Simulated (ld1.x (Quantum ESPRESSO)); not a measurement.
**N: pseudopotential generation**

Nitrogen (N, Z = 7), core [He], reference valence 2s2 2p2 (an ion of charge +1), valence charge 5. Computed at this level: PAW potential, PBE, scalar-relativistic, made with ld1.x (Quantum ESPRESSO) 7.5.

### Input
```
 &input
   title='N', zed=7., rel=1, dft='PBE', iswitch=3,
   config='[He] 2s2 2p2 3d-2',
   nld=3, rlderiv=3.20, eminld=-4.0, emaxld=5.0, deld=0.02
 /
 &inputp
   pseudotype=3, lpaw=.true., tm=.true., lloc=-1, rcloc=2.35,
   nlcc=.false.,
   which_augfun='PSQ', rmatch_augfun_nc=.true.,
   file_pseudopw='N.UPF', file_wfcaegen='ae.wfc', file_wfcncgen='nc.wfc', file_beta='beta', file_chi='chi', file_wfcusgen='us.wfc'
 /
6
2S  1  0   2.00   0.00  0.70  0.95  0.0
2S  1  0   0.00  -2.05  0.70  0.95  0.0
2P  2  1   2.00   0.00  2.30  2.55  0.0
2P  2  1   0.00   2.55  2.30  2.55  0.0
3D  3  2  -2.00  -0.15  2.25  2.95  0.0
3D  3  2  -2.00   1.90  2.25  2.95  0.0
 &test
   configts(1)='2s2 2p2'
 /
```

### Input of the test run
```
 &input
   title='N', zed=7., rel=1, dft='PBE', iswitch=2,
   config='[He] 2s2 2p2 3d-2'
 /
 &test
   file_pseudo='N.UPF', nconf=8,
   configts(1)='2s2 2p2',
   configts(2)='2s2 2p3',
   configts(3)='2s2 2p1',
   configts(4)='2s2 2p0',
   configts(5)='2s0 2p5',
   configts(6)='2s1 2p0',
   configts(7)='2s2 2p2.5',
   configts(8)='2s1 2p3'
 /
```

Launched with:
```bash
ld1.x < N.in > N.out
```

### Log
```
     Program LD1 v.7.5
     --------------------------- All-electron run ----------------------------

     N
     scalar relativistic calculation

     atomic number is  7.00
     dft =PBE   lsd =0 sic =0 latt =0  beta=0.20 tr2=1.0E-14
     Exchange-correlation= PBE
                           (   1   4   3   4   0   0   0)
     mesh =1085 r(mesh) =  99.89202 a.u. xmin = -7.00 dx = 0.01250
     1 Ry =  13.60569312 eV, c = 137.03599908

     n l     nl                  e(Ry)          e(Ha)          e(eV)
     1 0     1S 1( 2.00)       -29.5229       -14.7614      -401.6791
     2 0     2S 1( 2.00)        -2.3859        -1.1930       -32.4622
     2 1     2P 1( 2.00)        -1.5206        -0.7603       -20.6884

     final scf error:  1.6E-15 reached in  19 iterations

     Etot =    -107.907526 Ry,     -53.953763 Ha,   -1468.156688 eV

     Ekin =     107.738032 Ry,      53.869016 Ha,    1465.850603 eV
     Encl =    -247.794457 Ry,    -123.897228 Ha,   -3371.415339 eV
     Eh   =      44.521546 Ry,      22.260773 Ha,     605.746486 eV
     Exc  =     -12.372647 Ry,      -6.186323 Ha,    -168.338437 eV

     normalization and overlap integrals

     s(1S/1S) =  1.000000  <r> =   0.2296  <r2> =    0.0713  r(max) =   0.1483
     s(2S/2S) =  1.000000  <r> =   1.2447  <r2> =    1.8543  r(max) =   0.9916
     s(2P/2P) =  1.000000  <r> =   1.2761  <r2> =    2.0630  r(max) =   0.9200

     ------------------------ End of All-electron run ------------------------

     --------------------- Generating PAW atomic setup --------------------

      Generating local potential from pseudized AE potential:
      Matching radius rcloc =   2.3500

      Local pseudo, rcloc= 2.349 Estimated cut-off energy=     4.15 Ry

      Computing core charge for PAW:

       r > 0.42 : true rho core
       r < 0.42 : rho core = a sin(br)/r    a=   7.11  b=   6.12

      Integrated core pseudo-charge :   0.70
      Wfc-us  2S rcutus= 0.955  Estimated cut-off energy=    48.29 Ry
      Wfc-us  2S rcutus= 0.955  Estimated cut-off energy=    48.83 Ry
      Wfc-us  2P rcutus= 2.532  Estimated cut-off energy=    13.06 Ry
      Wfc-us  2P rcutus= 2.532  Estimated cut-off energy=    15.29 Ry
      Wfc-us  3D rcutus= 2.942  Estimated cut-off energy=    12.22 Ry
      Wfc-us  3D rcutus= 2.942  Estimated cut-off energy=    21.44 Ry

     Required augmentation: PSQ   radius:    2.950000

     Q pseudized with Bessel functions
     Expected ecutrho=     448.7109 due to l1=  0   l2=  2

     Estimated PAW energy =  -26.609900 Ryd

     The PAW screened D coefficients
    -0.66409    -0.55490     0.00000     0.00000     0.00000     0.00000
    -0.55490    -0.46462     0.00000     0.00000     0.00000     0.00000
     0.00000     0.00000    -1.39198    -0.01651     0.00000     0.00000
     0.00000     0.00000    -0.01651     0.45485     0.00000     0.00000
     0.00000     0.00000     0.00000     0.00000    -0.01404    -0.02430
     0.00000     0.00000     0.00000     0.00000    -0.02430    -0.05779

     The PAW descreened D coefficients (US)
    -0.78537    -0.66148     0.00000     0.00000     0.00000     0.00000
    -0.66148    -0.55851     0.00000     0.00000     0.00000     0.00000
     0.00000     0.00000     0.39841     0.78835     0.00000     0.00000
     0.00000     0.00000     0.78835     0.52202     0.00000     0.00000
     0.00000     0.00000     0.00000     0.00000     0.00033     0.01550
     0.00000     0.00000     0.00000     0.00000     0.01550     0.04297

     ------------------- End of pseudopotential generation -------------------

     --------------------------- All-electron run ----------------------------

     N
     scalar relativistic calculation

     atomic number is  7.00
     dft = SLA  PW   PBX  PBC   lsd =0 sic =0 latt =0  beta=0.20 tr2=1.0E-14
     Exchange-correlation=  SLA  PW   PBX  PBC
                           (   1   4   3   4   0   0   0)
     mesh =1085 r(mesh) =  99.89202 a.u. xmin = -7.00 dx = 0.01250
     1 Ry =  13.60569312 eV, c = 137.03599908

     n l     nl                  e(Ry)          e(Ha)          e(eV)
     1 0     1S 1( 2.00)       -29.5229       -14.7614      -401.6791
     2 0     2S 1( 2.00)        -2.3859        -1.1930       -32.4622
     2 1     2P 1( 2.00)        -1.5206        -0.7603       -20.6884

     final scf error:  1.6E-15 reached in  19 iterations

     Etot =    -107.907526 Ry,     -53.953763 Ha,   -1468.156688 eV

     Ekin =     107.738032 Ry,      53.869016 Ha,    1465.850603 eV
     Encl =    -247.794457 Ry,    -123.897228 Ha,   -3371.415339 eV
     Eh   =      44.521546 Ry,      22.260773 Ha,     605.746486 eV
     Exc  =     -12.372647 Ry,      -6.186323 Ha,    -168.338437 eV

     normalization and overlap integrals

     s(1S/1S) =  1.000000  <r> =   0.2296  <r2> =    0.0713  r(max) =   0.1483
     s(2S/2S) =  1.000000  <r> =   1.2447  <r2> =    1.8543  r(max) =   0.9916
     s(2P/2P) =  1.000000  <r> =   1.2761  <r2> =    2.0630  r(max) =   0.9200

     ------------------------ End of All-electron run ------------------------

     Computing logarithmic derivative in   3.19108
     Computing logarithmic derivative in   3.19108
     Computing the partial wave expansion
     R is outside the sphere for l=    0 j= 0.00
     R is outside the sphere for l=    0 j= 0.00
     R is outside the sphere for l=    1 j= 0.00
     R is outside the sphere for l=    1 j= 0.00
     R is outside the sphere for l=    2 j= 0.00
     R is outside the sphere for l=    2 j= 0.00

     ---------------------- Testing the pseudopotential ----------------------

     N
     scalar relativistic calculation

     atomic number is  7.00   valence charge is  5.00
     dft = SLA  PW   PBX  PBC   lsd =0 sic =0 latt =0  beta=0.20 tr2=1.0E-14
     mesh =1085 r(mesh) =  99.89202 xmin = -7.00 dx = 0.01250

     n l     nl             e AE (Ry)        e PS (Ry)    De AE-PS (Ry)
     1 0     2S   1( 2.00)       -2.38592       -2.38592       -0.00000
     2 1     2P   1( 2.00)       -1.52057       -1.52057       -0.00000

     eps = 3.7E-15  iter =  3

     Etot =    -107.907526 Ry,     -53.953763 Ha,   -1468.156688 eV
     Etotps =   -26.609899 Ry,     -13.304950 Ha,    -362.046125 eV

     Ekin =      19.478751 Ry,       9.739375 Ha,     265.021907 eV
     Encl =     -45.311029 Ry,     -22.655514 Ha,    -616.487955 eV
     Ehrt =      11.595027 Ry,       5.797513 Ha,     157.758374 eV
     Ecxc =     -12.372648 Ry,      -6.186324 Ha,    -168.338452 eV

     ---------------------- End of pseudopotential test ----------------------
```

### Output of the test run (extracts)
```
     ---------------------- Testing the pseudopotential ----------------------

     N
     scalar relativistic calculation

     atomic number is  7.00   valence charge is  5.00
     dft =SLA  PW   PBX  PBC   lsd =0 sic =0 latt =0  beta=0.20 tr2=1.0E-14
     mesh =1085 r(mesh) =  99.89202 xmin = -7.00 dx = 0.01250

     n l     nl             e AE (Ry)        e PS (Ry)    De AE-PS (Ry)
     1 0     2S   1( 2.00)       -2.38592       -2.38592       -0.00000
     2 1     2P   1( 2.00)       -1.52057       -1.52057       -0.00000

     eps = 3.7E-15  iter =  3

     Etot =    -107.907526 Ry,     -53.953763 Ha,   -1468.156687 eV
     Etotps =   -26.609899 Ry,     -13.304950 Ha,    -362.046125 eV

     Ekin =      19.478751 Ry,       9.739375 Ha,     265.021907 eV
     Encl =     -45.311029 Ry,     -22.655514 Ha,    -616.487955 eV
     Ehrt =      11.595027 Ry,       5.797513 Ha,     157.758374 eV
     Ecxc =     -12.372648 Ry,      -6.186324 Ha,    -168.338452 eV

     ---------------------- End of pseudopotential test ----------------------

     ---------------------- Testing the pseudopotential ----------------------

     N
     scalar relativistic calculation

     atomic number is  7.00   valence charge is  5.00
     dft =SLA  PW   PBX  PBC   lsd =0 sic =0 latt =0  beta=0.20 tr2=1.0E-14
     mesh =1085 r(mesh) =  99.89202 xmin = -7.00 dx = 0.01250

     n l     nl             e AE (Ry)        e PS (Ry)    De AE-PS (Ry)
     1 0     2S   1( 2.00)       -1.36581       -1.36763        0.00182
     2 1     2P   1( 3.00)       -0.52111       -0.52264        0.00153

     eps = 7.7E-15  iter = 12

     Etot =    -108.906480 Ry,     -54.453240 Ha,   -1481.748142 eV
     Etotps =   -27.609742 Ry,     -13.804871 Ha,    -375.649680 eV
     dEtot_ae =      -0.998954 Ry
     dEtot_ps =      -0.999843 Ry,   Delta E=       0.000889 Ry

     Ekin =      20.629536 Ry,      10.314768 Ha,     280.679130 eV
     Encl =     -51.428517 Ry,     -25.714258 Ha,    -699.720618 eV
     Ehrt =      16.329813 Ry,       8.164906 Ha,     222.178420 eV
     Ecxc =     -13.140574 Ry,      -6.570287 Ha,    -178.786612 eV

     ---------------------- End of pseudopotential test ----------------------

     ---------------------- Testing the pseudopotential ----------------------

     N
     scalar relativistic calculation

     atomic number is  7.00   valence charge is  5.00
     dft =SLA  PW   PBX  PBC   lsd =0 sic =0 latt =0  beta=0.20 tr2=1.0E-14
     mesh =1085 r(mesh) =  99.89202 xmin = -7.00 dx = 0.01250

     n l     nl             e AE (Ry)        e PS (Ry)    De AE-PS (Ry)
     1 0     2S   1( 2.00)       -3.61318       -3.61127       -0.00191
     2 1     2P   1( 1.00)       -2.75706       -2.75664       -0.00042

     eps = 2.6E-16  iter = 11

     Etot =    -105.786813 Ry,     -52.893407 Ha,   -1439.302915 eV
     Etotps =   -24.489628 Ry,     -12.244814 Ha,    -333.198362 eV
     dEtot_ae =       2.120713 Ry
     dEtot_ps =       2.120271 Ry,   Delta E=       0.000442 Ry

     Ekin =      16.768497 Ry,       8.384248 Ha,     228.147021 eV
     Encl =     -36.904175 Ry,     -18.452087 Ha,    -502.106878 eV
     Ehrt =       7.045148 Ry,       3.522574 Ha,      95.854116 eV
     Ecxc =     -11.399097 Ry,      -5.699549 Ha,    -155.092622 eV

     ---------------------- End of pseudopotential test ----------------------

     ---------------------- Testing the pseudopotential ----------------------

     N
     scalar relativistic calculation

     atomic number is  7.00   valence charge is  5.00
     dft =SLA  PW   PBX  PBC   lsd =0 sic =0 latt =0  beta=0.20 tr2=1.0E-14
     mesh =1085 r(mesh) =  99.89202 xmin = -7.00 dx = 0.01250

     n l     nl             e AE (Ry)        e PS (Ry)    De AE-PS (Ry)
     1 0     2S   1( 2.00)       -5.00709       -5.00504       -0.00205
     2 1     2P   1( 0.00)       -4.19522       -4.20303        0.00781  !

     eps = 2.2E-15  iter = 13

     Etot =    -102.326325 Ry,     -51.163163 Ha,   -1392.220578 eV
     Etotps =   -21.026798 Ry,     -10.513399 Ha,    -286.084157 eV
     dEtot_ae =       5.581201 Ry
     dEtot_ps =       5.583102 Ry,   Delta E=      -0.001901 Ry

     Ekin =      12.327550 Ry,       6.163775 Ha,     167.724859 eV
     Encl =     -26.352017 Ry,     -13.176008 Ha,    -358.537456 eV
     Ehrt =       3.285777 Ry,       1.642888 Ha,      44.705271 eV
     Ecxc =     -10.288107 Ry,      -5.144054 Ha,    -139.976831 eV

     ---------------------- End of pseudopotential test ----------------------

     ---------------------- Testing the pseudopotential ----------------------

     N
     scalar relativistic calculation

     atomic number is  7.00   valence charge is  5.00
     dft =SLA  PW   PBX  PBC   lsd =0 sic =0 latt =0  beta=0.20 tr2=1.0E-14
     mesh =1085 r(mesh) =  99.89202 xmin = -7.00 dx = 0.01250

     n l     nl             e AE (Ry)        e PS (Ry)    De AE-PS (Ry)
     1 0     2S   1( 0.00)       -1.42868       -1.43023        0.00155
     2 1     2P   1( 5.00)       -0.58014       -0.58122        0.00108

     eps = 2.7E-15  iter = 11

     Etot =    -107.213001 Ry,     -53.606501 Ha,   -1458.707190 eV
     Etotps =   -25.915770 Ry,     -12.957885 Ha,    -352.602019 eV
     dEtot_ae =       0.694525 Ry
     dEtot_ps =       0.694129 Ry,   Delta E=       0.000396 Ry

     Ekin =      18.486788 Ry,       9.243394 Ha,     251.525565 eV
     Encl =     -47.512646 Ry,     -23.756323 Ha,    -646.442487 eV
     Ehrt =      15.986774 Ry,       7.993387 Ha,     217.511146 eV
     Ecxc =     -12.876686 Ry,      -6.438343 Ha,    -175.196242 eV

     ---------------------- End of pseudopotential test ----------------------

     ---------------------- Testing the pseudopotential ----------------------

     N
     scalar relativistic calculation

     atomic number is  7.00   valence charge is  5.00
     dft =SLA  PW   PBX  PBC   lsd =0 sic =0 latt =0  beta=0.20 tr2=1.0E-14
     mesh =1085 r(mesh) =  99.89202 xmin = -7.00 dx = 0.01250

     n l     nl             e AE (Ry)        e PS (Ry)    De AE-PS (Ry)
     1 0     2S   1( 1.00)       -6.43650       -6.44200        0.00550  !
     2 1     2P   1( 0.00)       -5.70130       -5.71574        0.01445  !

     eps = 2.6E-15  iter = 10

     Etot =     -96.606746 Ry,     -48.303373 Ha,   -1314.401743 eV
     Etotps =   -15.307325 Ry,      -7.653662 Ha,    -208.266761 eV
     dEtot_ae =      11.300780 Ry
     dEtot_ps =      11.302575 Ry,   Delta E=      -0.001795 Ry

     Ekin =       6.130394 Ry,       3.065197 Ha,      83.408264 eV
     Encl =     -13.185010 Ry,      -6.592505 Ha,    -179.391206 eV
     Ehrt =       0.868763 Ry,       0.434382 Ha,      11.820128 eV
     Ecxc =      -9.121472 Ry,      -4.560736 Ha,    -124.103947 eV

     ---------------------- End of pseudopotential test ----------------------

     ---------------------- Testing the pseudopotential ----------------------

     N
     scalar relativistic calculation

     atomic number is  7.00   valence charge is  5.00
     dft =SLA  PW   PBX  PBC   lsd =0 sic =0 latt =0  beta=0.20 tr2=1.0E-14
     mesh =1085 r(mesh) =  99.89202 xmin = -7.00 dx = 0.01250

     n l     nl             e AE (Ry)        e PS (Ry)    De AE-PS (Ry)
     1 0     2S   1( 2.00)       -1.84634       -1.84744        0.00109
     2 1     2P   1( 2.50)       -0.98810       -0.98901        0.00091

     eps = 4.4E-15  iter = 10

     Etot =    -108.532115 Ry,     -54.266058 Ha,   -1476.654655 eV
     Etotps =   -27.234734 Ry,     -13.617367 Ha,    -370.547437 eV
     dEtot_ae =      -0.624589 Ry
     dEtot_ps =      -0.624835 Ry,   Delta E=       0.000246 Ry

     Ekin =      20.220778 Ry,      10.110389 Ha,     275.117695 eV
     Encl =     -48.653952 Ry,     -24.326976 Ha,    -661.970738 eV
     Ehrt =      13.984984 Ry,       6.992492 Ha,     190.275399 eV
     Ecxc =     -12.786544 Ry,      -6.393272 Ha,    -173.969792 eV

     ---------------------- End of pseudopotential test ----------------------

     ---------------------- Testing the pseudopotential ----------------------

     N
     scalar relativistic calculation

     atomic number is  7.00   valence charge is  5.00
     dft =SLA  PW   PBX  PBC   lsd =0 sic =0 latt =0  beta=0.20 tr2=1.0E-14
     mesh =1085 r(mesh) =  99.89202 xmin = -7.00 dx = 0.01250

     n l     nl             e AE (Ry)        e PS (Ry)    De AE-PS (Ry)
     1 0     2S   1( 1.00)       -2.39419       -2.39392       -0.00027
     2 1     2P   1( 3.00)       -1.52782       -1.52754       -0.00028

     eps = 6.1E-15  iter = 13

     Etot =    -107.041641 Ry,     -53.520820 Ha,   -1456.375713 eV
     Etotps =   -25.744052 Ry,     -12.872026 Ha,    -350.265670 eV
     dEtot_ae =       0.865886 Ry
     dEtot_ps =       0.865847 Ry,   Delta E=       0.000038 Ry

     Ekin =      18.428403 Ry,       9.214202 Ha,     250.731201 eV
     Encl =     -43.456792 Ry,     -21.728396 Ha,    -591.259779 eV
     Ehrt =      11.544478 Ry,       5.772239 Ha,     157.070630 eV
     Ecxc =     -12.260141 Ry,      -6.130071 Ha,    -166.807722 eV

     ---------------------- End of pseudopotential test ----------------------
```

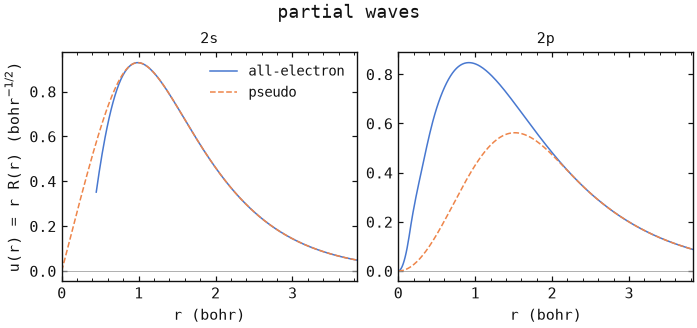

**Figure 1.** Partial waves u(r) = r R(r), all-electron (solid) and pseudo (dashed). The innermost oscillations of some all-electron curves aren't drawn. Reference configuration 2s2 2p2.

- Matching radii: 2s at 0.95 bohr; 2p at 2.55 bohr. The curves merge smoothly, so the plot gives these only roughly.
- Nodes of the pseudo-waves: 2s has no node; 2p has no node. The potential isn't sound: its overlap operator has a negative eigenvalue, -0.19. The s channel couldn't be tested for ghost states or cutoffs, since the overlap operator isn't positive definite there.

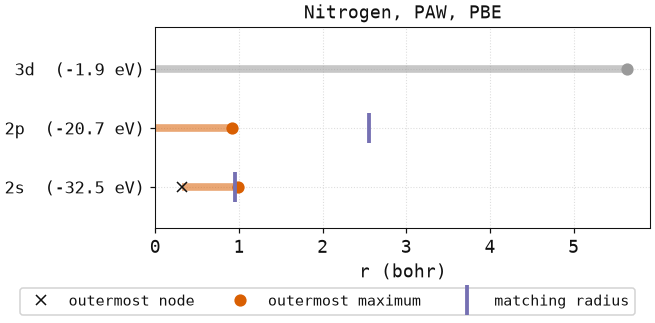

**Figure 2.** Outer shells of the all-electron reference atom: each bar runs from the outermost node (or the nucleus) to the outermost maximum of u(r); the tick is the radius chosen for the pseudo-wave. Shells without a tick have no pseudo-wave of their own. Levels, nodes and maxima are from ld1.x, scalar-relativistic.

- Radii against the shells: 2s: 0.95 bohr, between node and maximum; 2p: 2.55 bohr, outside the maximum.

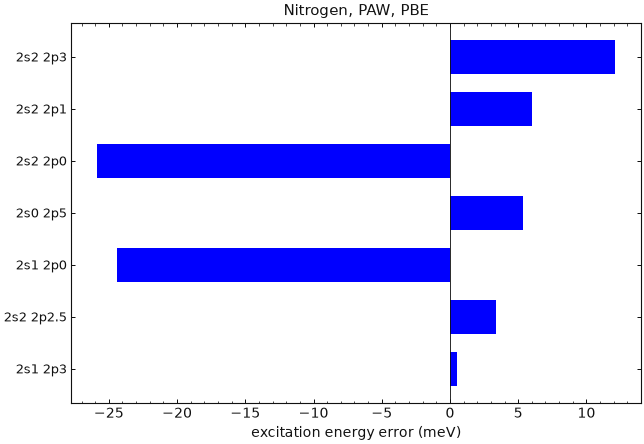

**Figure 3.** Errors, all-electron minus pseudo, of the energies of valence configurations relative to the unpolarised reference 2s2 2p2.

- Worst configuration: 2s2 2p0 (charge +3): the error is -26 meV on an all-electron energy of +75.94 eV relative to the reference, or 0.034 %.
- Configurations within 10 meV and within 50 meV: 4 and 7 of 7.
- Errors in meV: 2s2 2p3: +12; 2s2 2p1: +6.0; 2s2 2p0: -26; 2s0 2p5: +5.4; 2s1 2p0: -24; 2s2 2p2.5: +3.3; 2s1 2p3: +0.5.

### Results in brief

- outcome: generated, but the overlap operator is not positive, so unusable
- largest excitation error: -26 meV (all-electron minus pseudo) for 2s2 2p0, out of 7 test configurations
- lowest eigenvalue of the overlap operator S in a Bessel basis (separate test): -0.19 (s channel); it is negative, so in a basis up to 400 Ry S is not positive definite
- density cutoff estimated by the generator: 449 Ry
- range over which the phases arctan(r u′/u) at the test radius agree within 0.05 rad (a looser test near the poles than one of phase shifts): s: up to about 2.8 Ry; p: up to about 3.9 Ry; d: over the whole range computed
- hardware: 1 CPU thread, shared host
- wall time: 1.3 s

### Notes

The s channel couldn't be tested for ghost states or cutoffs, since the overlap operator isn't positive definite there.
